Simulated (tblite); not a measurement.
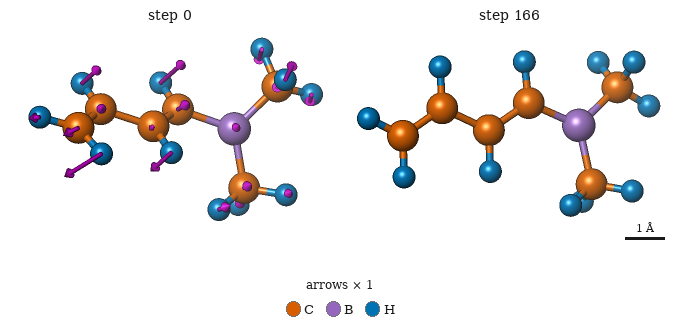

The structure of C6H11B before (left) and after (right) a relaxation, at one scale. The purple arrows give the displacements, at their true length.

A ball-and-stick model, seen at a tilt.

Method: GFN2-xTB geometry optimisation, gas phase (tblite 0.8.0). 

Describe what moved and what it gained.

Answer. The atom that moves furthest after the best rigid fit is an H atom (1.62 Å). By element the largest moves are H 1.62 Å, C 0.75 Å, B 0.31 Å. Some distances before and after: C–H 1.140 → 1.088 Å, C–H 1.116 → 1.087 Å, C–H 1.058 → 1.083 Å, C–C 1.466 → 1.442 Å. Among the angles between lasting bonds that change: C–C–B 115.6° → 125.8°, C–C–C 114.6° → 123.5°, H–C–H 123.8° → 116.4°. Groups turn about B–C by about 70°, B–C by about 25°, B–C by about 25°. The energy falls by 12.7 kcal/mol in 166 geometry steps.

Timing: the GFN2-xTB geometry optimisation behind this (18 atoms in its input) took 1.6 s (wall time) on one thread of Arm Neoverse N1, with a peak memory of 0.18 GiB. The host was shared with other jobs, which can slow a run.
